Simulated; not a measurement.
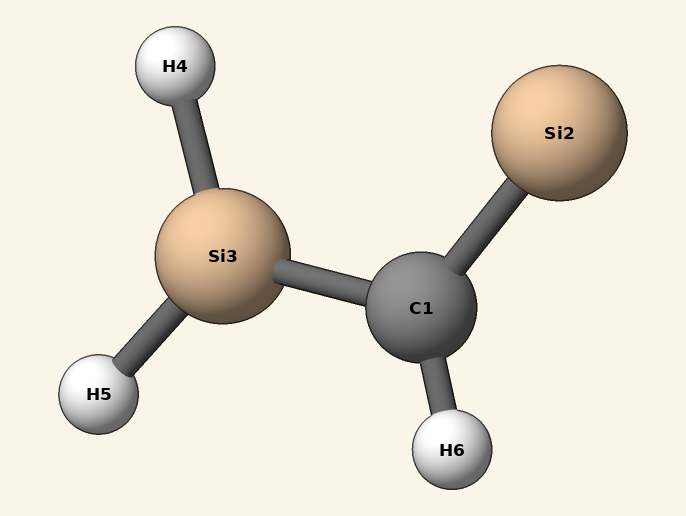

The questions are on Mulliken charges. Charge +1, singlet. Computed geometry: PBE0-D4/def2-TZVP optimisation. No frequency run is at hand to confirm it as a minimum. Properties computed with RKS PBE0-D4/def2-TZVP.

List the Mulliken charges.

| atom | value (e) |
| --- | --- |
| C1 | −0.37 |
| Si2 | 0.57 |
| Si3 | 0.37 |
| H4 | 0.10 |
| H5 | 0.11 |
| H6 | 0.22 |

Mulliken values depend strongly on the basis set and can even reverse the polarity of a bond.

Time and hardware: the PBE0-D4/def2-TZVP run behind this (6 atoms in its input) took 15 s of wall time on 2 threads of Arm Neoverse V2. The host was shared, and the program was a development build.
